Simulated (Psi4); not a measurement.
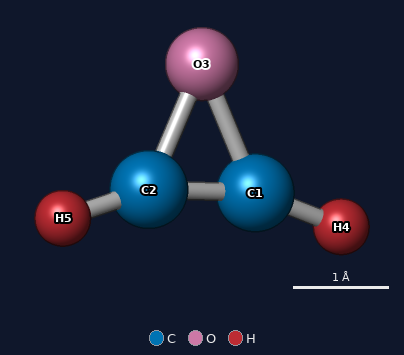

**Figure 1.** The structure as given in the input (ball-and-stick view, seen at a tilt; atoms are numbered from 1 in the order of the input). Bond lengths as drawn: C–C 1.26 Å, C–H 1.07 Å and C–O 1.48 Å.

# Run report: C$_{2}$H$_{2}$O, single-point calculation

System: C$_{2}$H$_{2}$O, SMILES C1=CO1.
Method: HF/6-311+G**, RHF (Psi4 1.11).

The geometry comes from this level: PBE0-D4/def2-TZVP.

## Input (input.dat)
```
memory 1.6 GB

molecule geom {
  0 1
  C     -0.550820    -0.179980    -0.281690
  C      0.460490     0.413850     0.178260
  O      0.401180    -1.038480     0.459010
  H     -1.479160    -0.375050    -0.779730
  H      1.168330     1.179640     0.424140
  symmetry c1
}

set {
  basis        6-311+G**
  puream       true
  scf_type     df
  df_basis_scf def2-universal-jkfit
}

E, wfn = energy("scf", return_wfn=True)
print_variables()
```

Command:
```bash
psi4 -i input.dat -o output.dat -n 1
```

## What the program printed
```
Psi4 1.11 release

   => Loading Basis Set <=

    Name: 6-311+G**
    Role: ORBITAL
    Keyword: BASIS

         ---------------------------------------------------------
                                   SCF
                              RHF Reference
                        1 Threads,   1525 MiB Core
         ---------------------------------------------------------

  ==> Geometry <==

    Molecular point group: c1
    Full point group: C1

    Geometry (in Angstrom), charge = 0, multiplicity = 1:

       Center              X                  Y                   Z               Mass
    ------------   -----------------  -----------------  -----------------  -----------------
         C           -0.670304649399     0.129301084155    -0.418376885775    12.000000000000
         C            0.341005350601     0.723131084155     0.041573114225    12.000000000000
         O            0.281695350601    -0.729198915845     0.322323114225    15.994914619570
         H           -1.598644649399    -0.065768915845    -0.916416885775     1.007825032230
         H            1.048845350601     1.488921084155     0.287453114225     1.007825032230

  Running in c1 symmetry.

  Rotational constants: A =      1.12370  B =      0.90290  C =      0.50063 [cm^-1]
  Rotational constants: A =  33687.55494  B =  27068.16552  C =  15008.63305 [MHz]
  Nuclear repulsion =   61.888748812203964

  Charge       = 0
  Multiplicity = 1
  Electrons    = 22
  Nalpha       = 11
  Nbeta        = 11

  ==> Algorithm <==

  SCF Algorithm Type is DF.
  DIIS enabled.
  MOM disabled.
  Fractional occupation disabled.
  Guess Type is SAD.
  Energy threshold   = 1.00e-06
  Density threshold  = 1.00e-06
  Integral threshold = 1.00e-12

  ==> Primary Basis <==

  Basis Set: 6-311+G**
    Blend: 6-311+G**
    Number of shells: 38
    Number of basis functions: 78
    Number of Cartesian functions: 81
    Spherical Harmonics?: true
    Max angular momentum: 2

   => Loading Basis Set <=

    Name: DEF2-UNIVERSAL-JKFIT
    Role: JKFIT
    Keyword: DF_BASIS_SCF

  ==> Integral Setup <==

  DFHelper Memory: AOs need 0.014 GiB; user supplied 1.118 GiB.
  SCF_SUBTYPE=INCORE selected. In-core MEM_DF algorithm will be used.
  Using in-core AOs.

  ==> MemDFJK: Density-Fitted J/K Matrices <==

    J tasked:                   Yes
    K tasked:                   Yes
    wK tasked:                   No
    Memory [MiB]:              1144
    Algorithm:                 Core
    Schwarz Cutoff:           1E-12
    Mask sparsity (%):       0.0000
    Fitting Condition:        1E-10

   => Auxiliary Basis Set <=

  Basis Set: DEF2-UNIVERSAL-JKFIT
    Blend: DEF2-UNIVERSAL-JKFIT
    Number of shells: 87
    Number of basis functions: 263
    Number of Cartesian functions: 311
    Spherical Harmonics?: true
    Max angular momentum: 4

  Minimum eigenvalue in the overlap matrix is 1.0104648587E-04.
  Reciprocal condition number of the overlap matrix is 1.4227066436E-05.
    Using symmetric orthogonalization.

  ==> Pre-Iterations <==

  SCF Guess: Superposition of Atomic Densities via on-the-fly atomic UHF (no occupation information).

   -------------------------
    Irrep   Nso     Nmo
   -------------------------
     A         78      78
   -------------------------
    Total      78      78
   -------------------------

  ==> Iterations <==

                           Total Energy        Delta E     RMS |[F,P]|

   @DF-RHF iter SAD:  -150.85935385981429   -1.50859e+02   0.00000e+00
   @DF-RHF iter   1:  -151.57166578874379   -7.12312e-01   4.44730e-03 DIIS/ADIIS
   @DF-RHF iter   2:  -151.61038478220524   -3.87190e-02   2.96808e-03 DIIS/ADIIS
   @DF-RHF iter   3:  -151.62832301713144   -1.79382e-02   4.72714e-04 DIIS/ADIIS
   @DF-RHF iter   4:  -151.62904453178840   -7.21515e-04   1.12433e-04 DIIS/ADIIS
   @DF-RHF iter   5:  -151.62909517283359   -5.06410e-05   2.78357e-05 DIIS
   @DF-RHF iter   6:  -151.62909884035611   -3.66752e-06   7.42013e-06 DIIS
   @DF-RHF iter   7:  -151.62909935511340   -5.14757e-07   1.75702e-06 DIIS
   @DF-RHF iter   8:  -151.62909938835799   -3.32446e-08   4.15789e-07 DIIS
  Energy and wave function converged.

  ==> Post-Iterations <==

    Orbital Energies [Eh]
    ---------------------

    Doubly Occupied:

       1A    -20.569264     2A    -11.313044     3A    -11.310426
       4A     -1.393991     5A     -0.967513     6A     -0.822632
       7A     -0.725695     8A     -0.589418     9A     -0.526632
      10A     -0.520726    11A     -0.341151

    Virtual:

      12A      0.067806    13A      0.070186    14A      0.094021
      15A      0.095443    16A      0.114194    17A      0.127554
      18A      0.141334    19A      0.206412    20A      0.208841
      21A      0.268783    22A      0.274837    23A      0.283833
      24A      0.308589    25A      0.313961    26A      0.327209
      27A      0.396386    28A      0.435971    29A      0.520028
      30A      0.605811    31A      0.674494    32A      0.728360
      33A      0.741718    34A      0.767950    35A      0.778861
      36A      0.827459    37A      1.006151    38A      1.103747
      39A      1.146672    40A      1.238922    41A      1.274719
      42A      1.298462    43A      1.399836    44A      1.416190
      45A      1.506113    46A      1.569760    47A      1.646231
      48A      1.765964    49A      1.838386    50A      1.926985
      51A      1.948442    52A      1.972435    53A      2.040999
      54A      2.272896    55A      2.284255    56A      2.673259
      57A      2.734482    58A      2.805039    59A      2.869473
      60A      3.025074    61A      3.059899    62A      3.121756
      63A      3.140941    64A      3.186015    65A      3.452197
      66A      3.465982    67A      3.502963    68A      3.517081
      69A      3.623763    70A      4.179780    71A      4.251700
      72A      4.391442    73A      5.543847    74A      5.813301
      75A      5.968094    76A     24.695998    77A     25.919828
      78A     51.582787

    Final Occupation by Irrep:
              A
    DOCC [    11 ]
    NA   [    11 ]
    NB   [    11 ]

  @DF-RHF Final Energy:  -151.62909938835799

   => Energetics <=

    Nuclear Repulsion Energy =             61.8887488122039642
    One-Electron Energy =                -328.8747266219779704
    Two-Electron Energy =                 115.3568784214159990
    Total Energy =                       -151.6290993883579858

Computation Completed

Properties will be evaluated at   0.000000,   0.000000,   0.000000 [a0]

Properties computed using the SCF density matrix

 Multipole Moments:

 ------------------------------------------------------------------------------------
     Multipole            Electronic (a.u.)      Nuclear  (a.u.)        Total (a.u.)
 ------------------------------------------------------------------------------------

 L = 1.  Multiply by 2.5417464519 to convert [e a0] to [Debye]
 Dipole X            :          0.1464035           -0.5140665           -0.3676630
 Dipole Y            :         -0.3787865            1.3306579            0.9518714
 Dipole Z            :          0.1674240           -0.5880856           -0.4206616
 Magnitude           :                                                    1.1037171

 ------------------------------------------------------------------------------------

	total time  =          1 seconds =       0.02 minutes

  Variable Map:
  ----------------------------------------------------------------------------
  "CURRENT ENERGY"           =>    -151.629099388358
  "CURRENT REFERENCE ENERGY" =>    -151.629099388358
  "DD SOLVATION ENERGY"      =>       0.000000000000
  "HF KINETIC ENERGY"        =>     151.477303195882
  "HF POTENTIAL ENERGY"      =>    -303.106402584240
  "HF TOTAL ENERGY"          =>    -151.629099388358
  "HF VIRIAL RATIO"          =>       2.001002105195
  "NUCLEAR REPULSION ENERGY" =>      61.888748812204
  "ONE-ELECTRON ENERGY"      =>    -328.874726621978
  "PCM POLARIZATION ENERGY"  =>       0.000000000000
  "PE ENERGY"                =>       0.000000000000
  "SCF ITERATION ENERGY"     =>    -151.629099388358
  "SCF ITERATIONS"           =>       8.000000000000
  "SCF TOTAL ENERGY"         =>    -151.629099388358
  "TWO-ELECTRON ENERGY"      =>     115.356878421416

  Array Variable Map:
  ----------------------------------------------------------------------------
  "CURRENT DIPOLE"           =>      -0.367663047965 ... -0.420661600682 1 by 3
  "SCF DIPOLE"               =>      -0.367663047965 ... -0.420661600682 1 by 3
  "SCF TOTAL ENERGIES"       =>    -150.859353859814 ... -151.629099388358 1 by 9

    Psi4 run time: 0:00:01.23
```

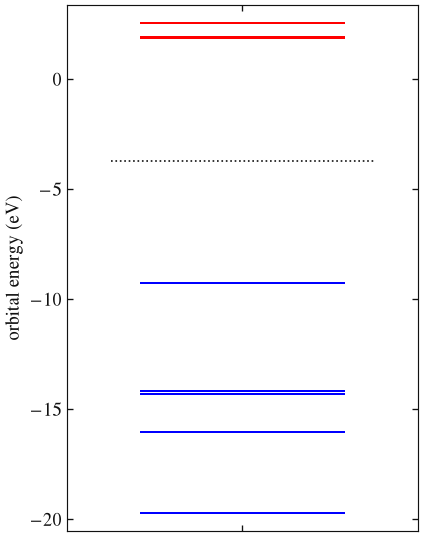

**Figure 2.** Orbital energies near the frontier; the dotted line parts filled from empty levels, and levels within 0.02 eV of each other stand side by side. Highest filled −9.28 eV, lowest empty 1.85 eV, 11.13 eV apart.

## Summary

- outcome: converged
- total energy: −151.629099 hartree
- basis functions: 78
- HOMO: −9.28 eV
- LUMO: 1.85 eV
- dipole moment: 2.81 D
- hardware: 1 thread of Intel Xeon @ 2.70GHz, 189 GiB of memory available, shared host
- wall time: 3.3 s
- peak memory: 0.2 GiB
